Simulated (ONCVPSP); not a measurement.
# Pseudopotential generation for germanium: ONCV, PBE

Aim: build the potential from the settings below, then test how well it stands in for the atom: other configurations, scattering, ghost states and the plane-wave cutoff that it needs.

The numbers are computed with ONCVPSP 4.0.1.1 (patched build) (PBE, scalar-relativistic, spin-unpolarised reference atom).

**1. Settings**

Typed settings, in words:

```
element                 : germanium (Ge, Z = 32)
type                    : optimised norm-conserving Vanderbilt (ONCV)
frozen core             : [Ar] 3d10
valence charge          : 4
reference configuration : 4s2 (charge +2)
partial waves           : 4s: rc 1.45 bohr, ncon 5, nbas 9, qcut 4.1 1/bohr, 2 projectors, debl 0.4 Ha; p scattering state at 0.11 Ha: rc 1.55 bohr, ncon 4, nbas 8, qcut 6 1/bohr, 2 projectors, debl 0.8 Ha; d scattering state at 0.33 Ha: rc 1.55 bohr, ncon 4, nbas 7, qcut 7 1/bohr, 1 projector
local potential         : polynomial inside 1.15 bohr (lpopt 5, dvloc0 0 Ha)
core correction         : Teter function, fcfact 5.25, rcfact 1.15
```

The nodes and maxima of the atom's own shells, from an earlier all-electron run, set the scale for the radii.

All-electron outer shells of the reference configuration (PBE, scalar-relativistic, ld1.x):

```tsv
shell	level (eV)	outermost node (bohr)	outermost maximum (bohr)
3d	-49.19	–	0.50
4s	-29.25	0.77	1.66
4p	-19.81	0.81	1.98
```

**2. Generation**

Ge.dat

```
# ATOM AND REFERENCE CONFIGURATION
# atsym  z   nc   nv     iexc    psfile
  Ge 32.00    6    1        4      upf
#
#   n    l    f
    1    0    2.00
    2    0    2.00
    2    1    6.00
    3    0    2.00
    3    1    6.00
    3    2   10.00
    4    0    2.00
#
# PSEUDOPOTENTIAL AND OPTIMIZATION
# lmax
    2
#
#   l,   rc,      ep,       ncon, nbas, qcut
    0    1.45    0.00    5    9    4.10
    1    1.55    0.11    4    8    6.00
    2    1.55    0.33    4    7    7.00
#
# LOCAL POTENTIAL
# lloc, lpopt,  rc(5),   dvloc0
    4    5    1.15    0.00
#
# VANDERBILT-KLEINMAN-BYLANDER PROJECTORs
# l, nproj, debl
    0    2    0.40
    1    2    0.80
    2    1    1.60
#
# MODEL CORE CHARGE
# icmod, fcfact, rcfact
    3    5.25    1.15
#
# LOG DERIVATIVE ANALYSIS
# epsh1, epsh2, depsh
   -3.00    5.00    0.02
#
# OUTPUT GRID
# rlmax, drl
    6.00    0.01
#
# TEST CONFIGURATIONS
# ncnf
    4
# nvcnf
#   n    l    f
    2
    4    0    2.00
    4    1    2.00
#
    2
    4    0    2.00
    4    1    1.00
#
    1
    4    0    1.00
#
    2
    4    0    0.00
    4    1    4.00
#
```

Command:

```console
$ oncvpsp.x < Ge.dat > Ge.out
```

What the program wrote to Ge.out (without the consistency checks and plot data):

```text
ONCVPSP  (Optimized Norm-Conservinng Vanderbilt PSeudopotential)
scalar-relativistic version 4.0.1.1, modified

#   n    l    f        energy (Ha)
    1    0    2.00    -4.0355958E+02
    2    0    2.00    -5.1147344E+01
    2    1    6.00    -4.4787768E+01
    3    0    2.00    -6.9251608E+00
    3    1    6.00    -4.9822015E+00
    3    2   10.00    -1.8078642E+00
    4    0    2.00    -1.0749104E+00

Reference configufation results
  iterations    22
  all-electron total energy (Ha)   -2.09799220D+03

Begin loop to  construct optimized pseudo wave functions
and semi-local pseudopoentials for all angular momenta

WARNING wellstate: negative energy specified for n= 5 l=  0
WARNING scattering state with energy  0.25000000
WARNING will be used for the first projector

   Wellstate for l =  0  n =  5
     eigenvalue =   0.2500
     asymptotic potential =   0.7500
     half-point radius =  2.5507

Calculating optimized projector #   1

 for l=   0

    Fraction of norm inside rc  0.241009
    Optimizing pswf for qcut=   4.11 a_B^-1,  ecut=   8.44 Ha
    Residual kinetic energy error=  3.70D-03 Ha

    Energy error per electron        Cutoff
         Ha          eV             Ha
         0.01000     0.27211        6.13
         0.00100     0.02721       73.06
         0.00010     0.00272      104.39
         0.00001     0.00027      116.93

Calculating optimized projector #   2

 for l=   0

    Fraction of norm inside rc  0.083212
    Optimizing pswf for qcut=   4.11 a_B^-1,  ecut=   8.44 Ha
    Residual kinetic energy error=  4.34D-03 Ha

    Energy error per electron        Cutoff
         Ha          eV             Ha
         0.01000     0.27211        7.26
         0.00100     0.02721       10.39
         0.00010     0.00272       86.70
         0.00001     0.00027      138.97

WARNING wellstate: moderately localized bound state found for n= 4 l=  1
WARNING scattering state with energy  0.05000000
WARNING will be used for the first projector

   Wellstate for l =  1  n =  5
     eigenvalue =   0.0500
     asymptotic potential =   0.5500
     half-point radius =  4.0464

   Wellstate for l =  1  n =  6
     eigenvalue =   0.8500
     asymptotic potential =   1.3500
     half-point radius =  4.5915

Calculating optimized projector #   1

 for l=   1

    Fraction of norm inside rc  0.091276
    Optimizing pswf for qcut=   6.00 a_B^-1,  ecut=  17.99 Ha
    Residual kinetic energy error=  3.14D-05 Ha

    Energy error per electron        Cutoff
         Ha          eV             Ha
         0.01000     0.27211        3.06
         0.00100     0.02721        9.45
         0.00010     0.00272       12.74
         0.00001     0.00027       71.67

Calculating optimized projector #   2

 for l=   1

    Fraction of norm inside rc  0.072895
    Optimizing pswf for qcut=   6.00 a_B^-1,  ecut=  17.99 Ha
    Residual kinetic energy error=  7.46D-04 Ha

    Energy error per electron        Cutoff
         Ha          eV             Ha
         0.01000     0.27211        4.54
         0.00100     0.02721       12.14
         0.00010     0.00272       71.37
         0.00001     0.00027      110.41

   Wellstate for l =  2  n =  5
     eigenvalue =   0.3300
     asymptotic potential =   0.8300
     half-point radius =  4.9200

Calculating optimized projector #   1

 for l=   2

    Fraction of norm inside rc  0.057915
    Optimizing pswf for qcut=   6.99 a_B^-1,  ecut=  24.46 Ha
    Residual kinetic energy error=  2.18D-03 Ha

    Energy error per electron        Cutoff
         Ha          eV             Ha
         0.01000     0.27211       19.14
         0.00100     0.02721       38.07
         0.00010     0.00272       70.40
         0.00001     0.00027       98.51

Construct Vanderbilt / Kleinmman-Bylander projectors

B matrix Hermiticity error, ll=   0
   1   2    7.0629E-05

  Orthonormal projector coefficients -3.6258E+01  5.4606E+00

B matrix Hermiticity error, ll=   1
   1   2    2.4703E-05

  Orthonormal projector coefficients  1.4458E+01  3.3343E+00

Model core correction analysis
  based on d2Exc/dn_idn_j

d2excae - all-electron derivatives

   -4.523377D-02

d2excps - pseudofunction derivatives with no core correction

   -6.364079D-02

rms 2nd derivative error    1.840702E-02

rmatch, rhocmatch    1.5759    0.5216

Teter function model core charge with specified parameters

d2excps - pseudofunction derivatives with core correction

   -5.475762D-02

rms 2nd derivative error    9.523855E-03

Pseudoatom total energy   -2.966364

Diagnostic tests using Vanderbilt-Kleinman-Bylander pseudopotentials
  1 or more projectors used as specified by nproj input data

   l    rcore       rmatch      e in        delta e   norm test  slope test

   0   1.4579987   1.5022667  -1.0749104  -0.0000011   1.0000598   1.0000436
run_diag: lschvkbbe ERROR   2   1   0  60  2.50000000E-01  1.75000000E-01
   0   1.4579987   1.5022667   0.2500000  -0.0750000   0.0303139   0.0334383

   1   1.5571661   1.6044450   0.0500000   0.0000154   1.0001572   1.0001572
   1   1.5571661   1.6044450   0.8500000   0.0000200   1.0002057   1.0002057

   2   1.5571661   1.6044450   0.3300000   0.0000280   1.0000083   1.0000083

 Testing for bound ghosts
   n   l    E NL Schr. Eq   E Basis Diag.   E Cutoff

       0                       -9.651248    162.86  WARNING - GHOST(-)
   1   0       -1.074911       -1.064021    162.86

   2   1       -0.728195       -0.705918    124.23

   3   2       -0.332285       -0.197747     74.55

 Testing for highly-localized positive-energy ghosts
       l    <radius>/rc     E Basis Diag.   E Cutoff

       0        0.903952        5.351310    162.86  WARNING - GHOST(+)

       0        0.939484       68.659406    162.86  WARNING - GHOST(+)

Test configuration 0

   n   l     f        eae           eps        diff
   1   0  2.0000 -403.55957955
   2   0  2.0000  -51.14734444
   2   1  6.0000  -44.78776752
   3   0  2.0000   -6.92516083
   3   1  6.0000   -4.98220147
   3   2 10.0000   -1.80786425
   4   0  2.0000   -1.07491036   -1.07491147   -1.12D-06

    Total energies and differences
      AE_ref= -2.09799220D+03  AE_tst= -2.09799220D+03  dif=  0.00D+00
      PS_ref= -2.96636375D+00  PS_tst= -2.96636375D+00  dif= -2.22D-15
      PSP excitation error=  2.22D-15

Test configuration 1

   n   l     f        eae           eps        diff
   1   0  2.0000 -402.81570560
   2   0  2.0000  -50.41248757
   2   1  6.0000  -44.05181077
   3   0  2.0000   -6.19192659
   3   1  6.0000   -4.24897334
   3   2 10.0000   -1.07715362
   4   0  2.0000   -0.43112376   -0.43084858    2.75D-04
   4   1  2.0000   -0.14315416   -0.14456051   -1.41D-03

    Total energies and differences
      AE_ref= -2.09799220D+03  AE_tst= -2.09883316D+03  dif= -8.41D-01
      PS_ref= -2.96636375D+00  PS_tst= -3.81001059D+00  dif= -8.44D-01
      PSP excitation error=  2.69D-03

Test configuration 2

   n   l     f        eae           eps        diff
   1   0  2.0000 -403.15060002
   2   0  2.0000  -50.74465659
   2   1  6.0000  -44.38432619
   3   0  2.0000   -6.52362329
   3   1  6.0000   -4.58069972
   3   2 10.0000   -1.40818962
   4   0  2.0000   -0.72980429   -0.72998232   -1.78D-04
   4   1  1.0000   -0.41315242   -0.41463316   -1.48D-03

    Total energies and differences
      AE_ref= -2.09799220D+03  AE_tst= -2.09855959D+03  dif= -5.67D-01
      PS_ref= -2.96636375D+00  PS_tst= -3.53488590D+00  dif= -5.69D-01
      PSP excitation error=  1.14D-03

Test configuration 3

   n   l     f        eae           eps        diff
   1   0  2.0000 -404.08879965
   2   0  2.0000  -51.66384468
   2   1  6.0000  -45.30535013
   3   0  2.0000   -7.44173834
   3   1  6.0000   -5.49827965
   3   2 10.0000   -2.31871468
   4   0  1.0000   -1.48670540   -1.48304077    3.66D-03

    Total energies and differences
      AE_ref= -2.09799220D+03  AE_tst= -2.09671363D+03  dif=  1.28D+00
      PS_ref= -2.96636375D+00  PS_tst= -1.68860568D+00  dif=  1.28D+00
      PSP excitation error=  8.12D-04

Test configuration 4

   n   l     f        eae           eps        diff
   1   0  2.0000 -402.94436209
   2   0  2.0000  -50.53585228
   2   1  6.0000  -44.17516320
   3   0  2.0000   -6.31937555
   3   1  6.0000   -4.37602391
   3   2 10.0000   -1.20052774
   4   1  4.0000   -0.19132028   -0.19302039   -1.70D-03

    Total energies and differences
      AE_ref= -2.09799220D+03  AE_tst= -2.09823798D+03  dif= -2.46D-01
      PS_ref= -2.96636375D+00  PS_tst= -3.21778971D+00  dif= -2.51D-01
      PSP excitation error=  5.65D-03
```

Run time: 3.8 s. Hardware: 1 thread of Neoverse-V1, shared host.

The projector energies used in the s channel were -1.075, 0.250 Ha; the program set a typed value aside. The projector energies used in the p channel were 0.050, 0.850 Ha; the program set a typed value aside.

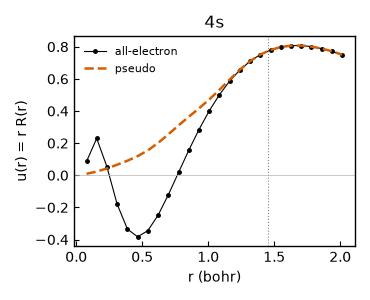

Bound waves of the atom and their pseudo partners (4s), with the matching radii dotted. The curves join 26 sampled radii, too few to resolve the innermost nodes.

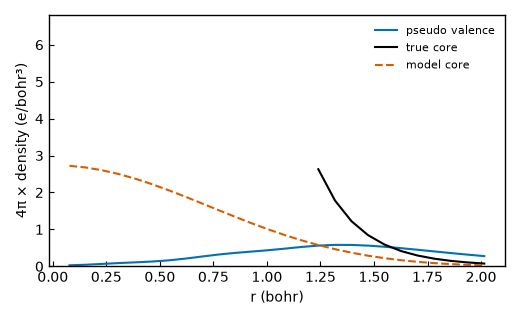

Valence density, true core and model core. The true core is left out near the nucleus, where the program caps it.

**3. Transferability, from the output's test configurations**

The tests as a table, with energies relative to 4s2.

```tsv
valence configuration	charge	ΔE all-electron (eV)	error AE − PS (meV)
4s2 4p2	0	-22.884	+73
4s2 4p1	+1	-15.439	+31
4s1	+3	34.792	+22
4s0 4p4	0	-6.688	+154
```

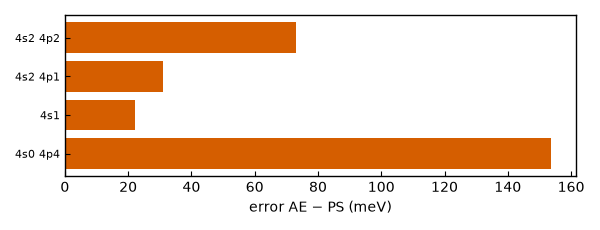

Error of the potential in each test configuration.

**4. Logarithmic derivatives**

Taken from the files of the generation run. The phase is arctan(r·R′/R) of the radial function R, unwrapped, with energies in Ha. A pole is an energy at which the radial function vanishes at the test radius. The pseudo phase is shifted by a multiple of π to meet the all-electron one at the reference energy. Levels narrower than the energy grid can be missing from the poles. The last column is the largest difference on the grid between −0.5 and +0.5 Ha.

| channel | radius (bohr) | reference (Ha) | poles AE | poles PS | window around the reference with phases within 0.05 rad (Ha) | largest difference near zero (rad) |
| --- | --- | --- | --- | --- | --- | --- |
| s | 1.48 | -1.07 | 3.64 | 3.35 | below 4.0 | 0.000 |
| p | 1.58 | 0.05 | 3.54 | 3.20 | below 3.5 | 0.000 |
| d | 1.58 | 0.33 | -1.61, 4.92 | 2.37 | -0.2 to 0.6 | 0.064 |

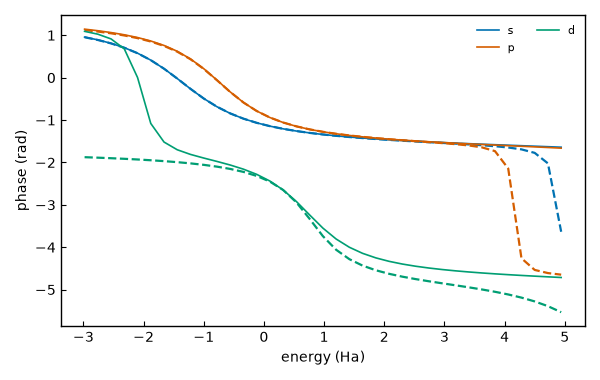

Phases by channel: all-electron solid, pseudo dashed.

**5. Plane-wave cutoff and ghosts**

Read off the output, the cutoffs (Ha) at which the residual kinetic energy of the hardest occupied pseudo-wave falls to 1 and 0.1 mHa per electron: 73 Ha and 104 Ha.

The program's own ghost test: GHOST(-) flagged for s at -262.6 eV; GHOST(+) flagged for s at 145.6 eV, s at 1868.3 eV.

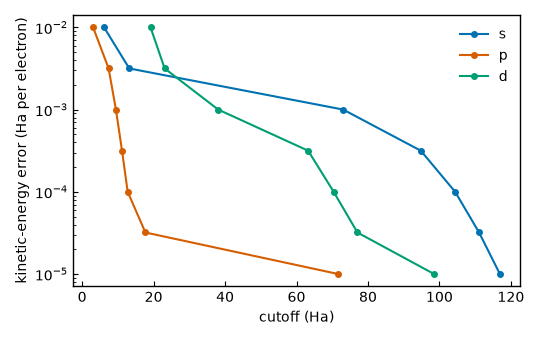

Convergence profile of the first projector's wave in each channel.

**6. Summary of results**

| quantity | value |
| --- | --- |
| cutoffs for 1 and 0.1 mHa per electron, occupied waves | 73 Ha and 104 Ha |
| bound ghosts | s at -262.62 eV |
| GHOST(+) flags | s at 146 eV, s at 1868 eV |
| largest test error (AE − PS) | +154 meV, for 4s0 4p4 |
| largest phase difference near zero energy, channels read | 0.064 rad |
| rms error of d²Exc/dn², without and with the model core | 18.41 and 9.52 mHa |
| projector energies reset by the program | s: -1.075, 0.250 Ha; p: 0.050, 0.850 Ha |

It has a bound ghost (s), a state that the atom doesn't have, and that rules the file out. By total energies transferability is poor: the largest error is 154 meV on 6.7 eV, for 4s0 4p4. It counts as very hard, with 73 Ha needed at the looser tolerance. Of the channels read, d scatters worst near zero energy, by up to 0.06 rad (at the energies tabulated). The program also flags highly localised states, GHOST(+) (s). These are tests on the free atom; a crystal test is still owed.
